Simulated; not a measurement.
# A Ga vacancy in spinel ZnGa2O4, 55 atoms, charge −3, part 2 of 2

PAW.

## 3. HSE06 single point

in.yaml reads:

```yaml
crystal:
  lattice:
    - [8.340016, 0.000000, 0.000000]
    - [0.000000, 8.340016, 0.000000]
    - [0.000000, 0.000000, 8.340016]
  atoms:
    - { symbol: Zn, position: [0.879689, 0.377729, 0.377548] }
    - { symbol: Zn, position: [0.377333, 0.880078, 0.377546] }
    - { symbol: Zn, position: [0.377288, 0.377589, 0.879839] }
    - { symbol: Zn, position: [0.126650, 0.127037, 0.126904] }
    - { symbol: Zn, position: [0.872723, 0.873073, 0.872959] }
    - { symbol: Zn, position: [0.621997, 0.622392, 0.119820] }
    - { symbol: Zn, position: [0.622070, 0.119992, 0.622220] }
    - { symbol: Zn, position: [0.119693, 0.622425, 0.622320] }
    - { symbol: Ga, position: [0.499663, 0.000097, 0.999916] }
    - { symbol: Ga, position: [0.748805, 0.250927, 0.999910] }
    - { symbol: Ga, position: [0.748828, 0.000039, 0.250771] }
    - { symbol: Ga, position: [0.999755, 0.500038, 0.999910] }
    - { symbol: Ga, position: [0.250609, 0.749166, 0.999946] }
    - { symbol: Ga, position: [0.999673, 0.000025, 0.499903] }
    - { symbol: Ga, position: [0.259179, 0.259567, 0.503926] }
    - { symbol: Ga, position: [0.259207, 0.504031, 0.259480] }
    - { symbol: Ga, position: [0.503682, 0.259532, 0.259448] }
    - { symbol: Ga, position: [0.740150, 0.740565, 0.495932] }
    - { symbol: Ga, position: [0.250539, 0.000059, 0.749039] }
    - { symbol: Ga, position: [0.740144, 0.496121, 0.740501] }
    - { symbol: Ga, position: [0.999642, 0.749138, 0.250780] }
    - { symbol: Ga, position: [0.999606, 0.250923, 0.748992] }
    - { symbol: Ga, position: [0.495678, 0.740571, 0.740418] }
    - { symbol: O, position: [0.513037, 0.011273, 0.234759] }
    - { symbol: O, position: [0.742880, 0.239068, 0.238933] }
    - { symbol: O, position: [0.513005, 0.234851, 0.011070] }
    - { symbol: O, position: [0.740875, 0.011297, 0.011190] }
    - { symbol: O, position: [0.010837, 0.513374, 0.234704] }
    - { symbol: O, position: [0.238685, 0.743244, 0.238941] }
    - { symbol: O, position: [0.010958, 0.741215, 0.011147] }
    - { symbol: O, position: [0.234566, 0.513367, 0.011109] }
    - { symbol: O, position: [0.010934, 0.011303, 0.741093] }
    - { symbol: O, position: [0.238668, 0.239066, 0.743081] }
    - { symbol: O, position: [0.010868, 0.234852, 0.513218] }
    - { symbol: O, position: [0.234482, 0.011238, 0.513239] }
    - { symbol: O, position: [0.260306, 0.260665, 0.260608] }
    - { symbol: O, position: [0.484222, 0.484590, 0.236454] }
    - { symbol: O, position: [0.484240, 0.236645, 0.484497] }
    - { symbol: O, position: [0.236292, 0.484633, 0.484497] }
    - { symbol: O, position: [0.515108, 0.515549, 0.763450] }
    - { symbol: O, position: [0.739025, 0.739468, 0.739292] }
    - { symbol: O, position: [0.515086, 0.763427, 0.515373] }
    - { symbol: O, position: [0.763217, 0.515542, 0.515468] }
    - { symbol: O, position: [0.760639, 0.761029, 0.256735] }
    - { symbol: O, position: [0.988439, 0.988777, 0.258739] }
    - { symbol: O, position: [0.988510, 0.765229, 0.486590] }
    - { symbol: O, position: [0.764875, 0.988826, 0.486553] }
    - { symbol: O, position: [0.760621, 0.256843, 0.760898] }
    - { symbol: O, position: [0.988550, 0.486696, 0.765113] }
    - { symbol: O, position: [0.988434, 0.258860, 0.988639] }
    - { symbol: O, position: [0.764891, 0.486721, 0.988720] }
    - { symbol: O, position: [0.256493, 0.761059, 0.760919] }
    - { symbol: O, position: [0.486350, 0.988846, 0.765070] }
    - { symbol: O, position: [0.486373, 0.765327, 0.988770] }
    - { symbol: O, position: [0.258515, 0.988818, 0.988673] }
  symmetry: { detect: false }
kpoints:
  mp_grid: { grid: [1, 1, 1], shift: [0.25, 0.25, 0.25] }
hamiltonian:
  xc: hse06
total_charge: -3
scf:
  occupations: { method: fermi_dirac, width: 0.01 }
output:
  forces: true
  eigenvalues: true
  populations: true
  charged_corrections: { epsilon: 10.4 }
  eigenstates: { kpoints: [[0.25, 0.25, 0.25]], e_range: [-6.0, 6.0], localisation: true }
```

On the command line:

```
$ dft run in.yaml --threads 8 --pin off --max-ram 118750MiB --runs-dir r --events-out ev --progress --plain --backend cuda --devices 0,
```

Only the run's report was kept, not its log:

| item | value |
| --- | --- |
| plane waves | 11363 |
| k points | 1 |
| bands | 298 |
| electrons | 486 |
| SCF iterations | 19 |
| outer exchange loops | 2 |
| free energy (eV) | -101445.4155 |
| E at zero smearing (eV) | -101445.4155 |
| Fermi energy (eV) | 9.582 |
| largest force (eV/Å) | 0.267 on atom 48 |
| monopole term (eV) | 2.120 |

Wall time 17 s (1 × NVIDIA GB300 Max-Q with 8 threads of Arm Neoverse-V2, shared host); peak host memory 2.9 GiB.

Spacing of the frontier levels at the single k point (¼, ¼, ¼): 5.18 eV (6.988 to 12.170 eV).

The states next to the gap (eigenstates.tsv), from the top filled level:

| level (eV) | spin | filling | atoms sharing it | main element | its share | largest atom |
| --- | --- | --- | --- | --- | --- | --- |
| -0.43 | both | 2.00 | 23.5 | O | 0.87 | – |
| -0.43 | both | 2.00 | 27.4 | O | 0.88 | – |
| -0.32 | both | 2.00 | 11.9 | O | 0.91 | O39 (0.12) |
| -0.09 | both | 2.00 | 8.7 | O | 0.91 | O40 (0.19) |
| -0.09 | both | 2.00 | 8.7 | O | 0.91 | O39 (0.21) |
| 0.00 | both | 2.00 | 8.8 | O | 0.90 | O37 (0.21) |
| 0.00 | both | 2.00 | 8.8 | O | 0.90 | O42 (0.18) |
| 5.18 | both | 0.00 | 53.0 | O | 0.59 | – |

On these atoms HSE06 leaves forces up to 0.27 eV/Å (on O48), as they were relaxed at another level of theory (and may have been on other k points).

## 4. Nudged elastic band for the jump

in.yaml, as its differences from that of step 3:

```diff
@@ -65,3 +65,3 @@
 hamiltonian:
-  xc: hse06
+  xc: pbesol
 total_charge: -3
@@ -69,7 +69,62 @@
   occupations: { method: fermi_dirac, width: 0.01 }
-output:
-  forces: true
-  eigenvalues: true
-  populations: true
-  charged_corrections: { epsilon: 10.4 }
-  eigenstates: { kpoints: [[0.25, 0.25, 0.25]], e_range: [-6.0, 6.0], localisation: true }
+neb:
+  images: 5
+  f_tol: 0.06
+  max_iterations: 90
+  relax_end_points: true
+  final_atoms:
+    - { symbol: Zn, position: [0.879689, 0.377729, 0.377548] }
+    - { symbol: Zn, position: [0.377333, 0.880078, 0.377546] }
+    - { symbol: Zn, position: [0.377288, 0.377589, 0.879839] }
+    - { symbol: Zn, position: [0.126650, 0.127037, 0.126904] }
+    - { symbol: Zn, position: [0.872723, 0.873073, 0.872959] }
+    - { symbol: Zn, position: [0.621997, 0.622392, 0.119820] }
+    - { symbol: Zn, position: [0.622070, 0.119992, 0.622220] }
+    - { symbol: Zn, position: [0.119693, 0.622425, 0.622320] }
+    - { symbol: Ga, position: [0.499663, 0.000097, 0.999916] }
+    - { symbol: Ga, position: [0.748805, 0.250927, 0.999910] }
+    - { symbol: Ga, position: [0.748828, 0.000039, 0.250771] }
+    - { symbol: Ga, position: [0.999755, 0.500038, 0.999910] }
+    - { symbol: Ga, position: [0.250609, 0.749166, 0.999946] }
+    - { symbol: Ga, position: [0.999673, 0.000025, 0.499903] }
+    - { symbol: Ga, position: [0.259179, 0.259567, 0.503926] }
+    - { symbol: Ga, position: [0.259207, 0.504031, 0.259480] }
+    - { symbol: Ga, position: [0.500000, 0.500000, 0.500000] }
+    - { symbol: Ga, position: [0.740150, 0.740565, 0.495932] }
+    - { symbol: Ga, position: [0.250539, 0.000059, 0.749039] }
+    - { symbol: Ga, position: [0.740144, 0.496121, 0.740501] }
+    - { symbol: Ga, position: [0.999642, 0.749138, 0.250780] }
+    - { symbol: Ga, position: [0.999606, 0.250923, 0.748992] }
+    - { symbol: Ga, position: [0.495678, 0.740571, 0.740418] }
+    - { symbol: O, position: [0.513037, 0.011273, 0.234759] }
+    - { symbol: O, position: [0.742880, 0.239068, 0.238933] }
+    - { symbol: O, position: [0.513005, 0.234851, 0.011070] }
+    - { symbol: O, position: [0.740875, 0.011297, 0.011190] }
+    - { symbol: O, position: [0.010837, 0.513374, 0.234704] }
+    - { symbol: O, position: [0.238685, 0.743244, 0.238941] }
+    - { symbol: O, position: [0.010958, 0.741215, 0.011147] }
+    - { symbol: O, position: [0.234566, 0.513367, 0.011109] }
+    - { symbol: O, position: [0.010934, 0.011303, 0.741093] }
+    - { symbol: O, position: [0.238668, 0.239066, 0.743081] }
+    - { symbol: O, position: [0.010868, 0.234852, 0.513218] }
+    - { symbol: O, position: [0.234482, 0.011238, 0.513239] }
+    - { symbol: O, position: [0.260306, 0.260665, 0.260608] }
+    - { symbol: O, position: [0.484222, 0.484590, 0.236454] }
+    - { symbol: O, position: [0.484240, 0.236645, 0.484497] }
+    - { symbol: O, position: [0.236292, 0.484633, 0.484497] }
+    - { symbol: O, position: [0.515108, 0.515549, 0.763450] }
+    - { symbol: O, position: [0.739025, 0.739468, 0.739292] }
+    - { symbol: O, position: [0.515086, 0.763427, 0.515373] }
+    - { symbol: O, position: [0.763217, 0.515542, 0.515468] }
+    - { symbol: O, position: [0.760639, 0.761029, 0.256735] }
+    - { symbol: O, position: [0.988439, 0.988777, 0.258739] }
+    - { symbol: O, position: [0.988510, 0.765229, 0.486590] }
+    - { symbol: O, position: [0.764875, 0.988826, 0.486553] }
+    - { symbol: O, position: [0.760621, 0.256843, 0.760898] }
+    - { symbol: O, position: [0.988550, 0.486696, 0.765113] }
+    - { symbol: O, position: [0.988434, 0.258860, 0.988639] }
+    - { symbol: O, position: [0.764891, 0.486721, 0.988720] }
+    - { symbol: O, position: [0.256493, 0.761059, 0.760919] }
+    - { symbol: O, position: [0.486350, 0.988846, 0.765070] }
+    - { symbol: O, position: [0.486373, 0.765327, 0.988770] }
+    - { symbol: O, position: [0.258515, 0.988818, 0.988673] }
```

On the command line:

```
$ dft run in.yaml --threads 8 --pin off --max-ram 118750MiB --runs-dir r --events-out ev --progress --plain --backend cuda --devices 0,
```

From the report of the run (the log itself wasn't saved):

| item | value |
| --- | --- |
| plane waves | 11363 |
| k points | 1 |
| bands | 298 |
| electrons | 486 |
| SCF iterations of the last step | 6 |
| free energy (eV) | -100330.1776 |
| E at zero smearing (eV) | -100330.1776 |
| Fermi energy (eV) | 9.828 |
| largest force (eV/Å) | 0.025 on atom 1 |

Run time: 38 s. Hardware: 1 × NVIDIA GB300 Max-Q with 8 threads of Arm Neoverse-V2, shared host; peak host memory 2.3 GiB.

The converged band, image by image:

| image | path (Å) | energy (eV) | Ga17: x | y | z (Å) |
| --- | --- | --- | --- | --- | --- |
| 0 | 0.00 | 0.000 | 4.201 | 2.165 | 2.164 |
| 1 | 0.62 | 0.502 | 4.432 | 2.457 | 2.456 |
| 2 | 1.24 | 0.953 | 4.718 | 2.804 | 2.802 |
| 3 | 1.86 | 0.683 | 4.919 | 3.144 | 3.143 |
| 4 | 2.48 | 0.957 | 4.686 | 3.490 | 3.488 |
| 5 | 3.06 | 0.449 | 4.417 | 3.816 | 3.815 |
| 6 | 3.64 | -0.006 | 4.199 | 4.090 | 4.089 |

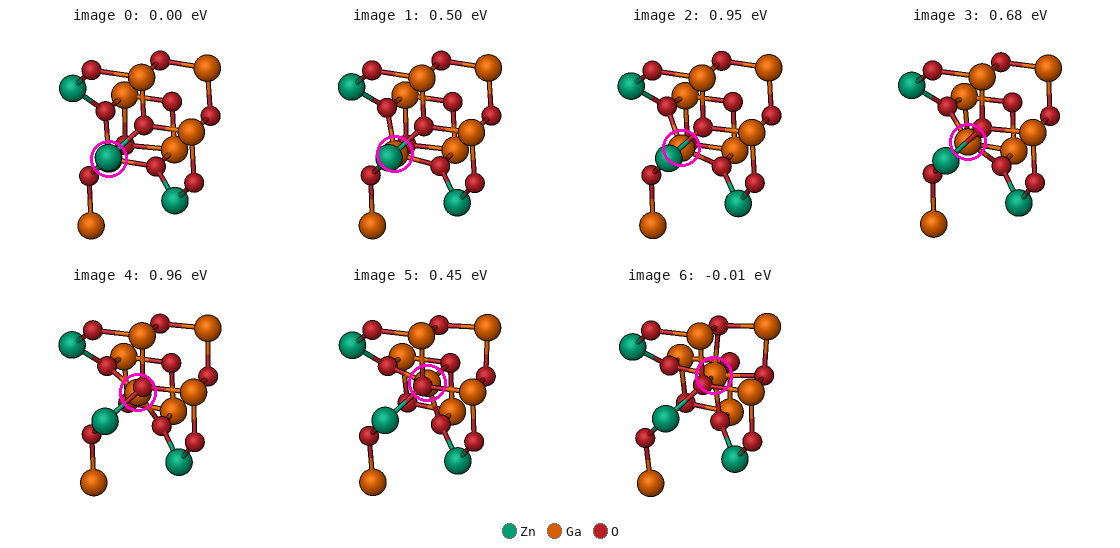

The atoms about the path in each image; Ga17 is ringed.

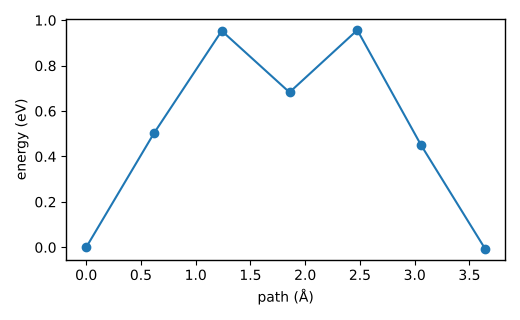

Energy along the path.

At the highest image the nearest atoms to Ga17 are O38 at 1.78 Å, O37 at 1.78 Å, O43 at 1.86 Å, O25 at 2.50 Å, O39 at 2.68 Å.

The barrier read from these images is 0.96 eV, at the single k point (¼, ¼, ¼) in a cell of 55 atoms.

## 5. Single point with HSE06

in.yaml reads:

```yaml
crystal:
  lattice:
    - [8.340016, 0.000000, 0.000000]
    - [0.000000, 8.340016, 0.000000]
    - [0.000000, 0.000000, 8.340016]
  atoms:
    - { symbol: Zn, position: [0.904402, 0.366373, 0.366243] }
    - { symbol: Zn, position: [0.377699, 0.871358, 0.374454] }
    - { symbol: Zn, position: [0.377699, 0.374586, 0.871229] }
    - { symbol: Zn, position: [0.123026, 0.127502, 0.127372] }
    - { symbol: Zn, position: [0.868768, 0.876572, 0.876441] }
    - { symbol: Zn, position: [0.626171, 0.641040, 0.115724] }
    - { symbol: Zn, position: [0.626170, 0.115854, 0.640909] }
    - { symbol: Zn, position: [0.127139, 0.618717, 0.618586] }
    - { symbol: Ga, position: [0.494712, 0.007646, 0.007515] }
    - { symbol: Ga, position: [0.736514, 0.257474, 0.013327] }
    - { symbol: Ga, position: [0.736514, 0.013458, 0.257343] }
    - { symbol: Ga, position: [0.999476, 0.501335, 0.997285] }
    - { symbol: Ga, position: [0.249621, 0.749685, 0.999499] }
    - { symbol: Ga, position: [0.999476, 0.997416, 0.501204] }
    - { symbol: Ga, position: [0.253812, 0.250779, 0.494637] }
    - { symbol: Ga, position: [0.253812, 0.494767, 0.250648] }
    - { symbol: Ga, position: [0.561838, 0.418407, 0.418277] }
    - { symbol: Ga, position: [0.742816, 0.749680, 0.497127] }
    - { symbol: Ga, position: [0.249622, 0.999630, 0.749554] }
    - { symbol: Ga, position: [0.742816, 0.497257, 0.749548] }
    - { symbol: Ga, position: [0.997685, 0.754243, 0.248459] }
    - { symbol: Ga, position: [0.997686, 0.248590, 0.754112] }
    - { symbol: Ga, position: [0.493602, 0.740347, 0.740217] }
    - { symbol: O, position: [0.513473, 0.987558, 0.232702] }
    - { symbol: O, position: [0.742232, 0.249142, 0.249011] }
    - { symbol: O, position: [0.513473, 0.232833, 0.987428] }
    - { symbol: O, position: [0.741431, 0.015588, 0.015457] }
    - { symbol: O, position: [0.010834, 0.518660, 0.232904] }
    - { symbol: O, position: [0.233531, 0.741124, 0.236549] }
    - { symbol: O, position: [0.008845, 0.740995, 0.008650] }
    - { symbol: O, position: [0.235785, 0.512236, 0.007091] }
    - { symbol: O, position: [0.008846, 0.008781, 0.740864] }
    - { symbol: O, position: [0.233531, 0.236680, 0.740994] }
    - { symbol: O, position: [0.010834, 0.233035, 0.518530] }
    - { symbol: O, position: [0.235786, 0.007222, 0.512106] }
    - { symbol: O, position: [0.236740, 0.266189, 0.266058] }
    - { symbol: O, position: [0.483866, 0.510556, 0.242084] }
    - { symbol: O, position: [0.483866, 0.242213, 0.510424] }
    - { symbol: O, position: [0.253685, 0.483876, 0.483745] }
    - { symbol: O, position: [0.516136, 0.512840, 0.748783] }
    - { symbol: O, position: [0.742297, 0.735782, 0.735651] }
    - { symbol: O, position: [0.516136, 0.748916, 0.512710] }
    - { symbol: O, position: [0.749893, 0.502951, 0.502820] }
    - { symbol: O, position: [0.763494, 0.762420, 0.261561] }
    - { symbol: O, position: [0.983719, 0.990644, 0.263390] }
    - { symbol: O, position: [0.985529, 0.759730, 0.488803] }
    - { symbol: O, position: [0.762463, 0.990291, 0.493039] }
    - { symbol: O, position: [0.763494, 0.261691, 0.762289] }
    - { symbol: O, position: [0.985529, 0.488934, 0.759600] }
    - { symbol: O, position: [0.983719, 0.263521, 0.990514] }
    - { symbol: O, position: [0.762463, 0.493170, 0.990160] }
    - { symbol: O, position: [0.254662, 0.759521, 0.759390] }
    - { symbol: O, position: [0.484199, 0.981160, 0.763637] }
    - { symbol: O, position: [0.484198, 0.763766, 0.981029] }
    - { symbol: O, position: [0.254363, 0.988384, 0.988254] }
  symmetry: { detect: false }
kpoints:
  mp_grid: { grid: [1, 1, 1], shift: [0.25, 0.25, 0.25] }
hamiltonian:
  xc: hse06
total_charge: -3
scf:
  occupations: { method: fermi_dirac, width: 0.01 }
output:
  forces: true
  eigenvalues: true
  populations: true
  charged_corrections: { epsilon: 10.4 }
  eigenstates: { kpoints: [[0.25, 0.25, 0.25]], e_range: [-6.0, 6.0], localisation: true }
```

On the command line:

```
$ dft run in.yaml --threads 8 --pin off --max-ram 118750MiB --runs-dir r --events-out ev --progress --plain --backend cuda --devices 0,
```

Only the run's report was kept, not its log:

| item | value |
| --- | --- |
| plane waves | 11363 |
| k points | 1 |
| bands | 298 |
| electrons | 486 |
| SCF iterations | 20 |
| outer exchange loops | 2 |
| free energy (eV) | -101444.3974 |
| E at zero smearing (eV) | -101444.3974 |
| Fermi energy (eV) | 9.610 |
| largest force (eV/Å) | 0.305 on atom 38 |
| monopole term (eV) | 2.120 |

Run time: 18 s. Hardware: 1 × NVIDIA GB300 Max-Q with 8 threads of Arm Neoverse-V2, shared host; peak host memory 2.9 GiB.

Top filled level 7.099 eV, lowest empty level 12.120 eV: 5.02 eV apart at the single k point (¼, ¼, ¼).

The states next to the gap (eigenstates.tsv), from the top filled level:

| level (eV) | spin | filling | atoms sharing it | main element | its share | largest atom |
| --- | --- | --- | --- | --- | --- | --- |
| -0.56 | both | 2.00 | 20.3 | O | 0.86 | O39 (0.12) |
| -0.47 | both | 2.00 | 20.0 | O | 0.89 | O40 (0.11) |
| -0.47 | both | 2.00 | 15.5 | O | 0.88 | O39 (0.15) |
| -0.35 | both | 2.00 | 10.1 | O | 0.90 | O39 (0.26) |
| -0.29 | both | 2.00 | 10.1 | O | 0.90 | O24 (0.15) |
| -0.13 | both | 2.00 | 5.5 | O | 0.92 | O36 (0.38) |
| 0.00 | both | 2.00 | 6.3 | O | 0.89 | O24 (0.25) |
| 5.02 | both | 0.00 | 51.8 | O | 0.58 | – |

## 6. Outcome

This closing draws on all 2 parts.

| level | time | top filled to lowest empty (eV) |
| --- | --- | --- |
| PBEsol, relaxation | 4.4 s (GPU) | 3.30 |
| HSE06 | 17 s (GPU) | 5.18 |
| HSE06, at the band's top | 18 s (GPU) | 5.02 |

```
                   quantity                             value
                 relaxation  5 recorded steps, 2.86 eV gained
              largest shift                      0.24 Å (O38)
barrier forwards, backwards                     0.96, 0.96 eV
                       jump                      Ga by 2.72 Å
            band iterations                                12
    top less start by HSE06                           1.02 eV
```

**Reading.** The relaxation lowers the energy by 2.86 eV; the largest shift is 0.24 Å (O38). The PBEsol barrier is 0.96 eV forwards and 0.96 eV back, about 37 times kT at 300 K, without charge corrections. The cell's size and k points aren't converged for it. The top is a first-order saddle. On the same two geometries HSE06 gives 1.02 eV. At the same k points, PBEsol gives a spacing 1.88 eV smaller than the 5.18 eV of HSE06. In a defect cell this spacing can involve defect levels, so it need not be the gap.
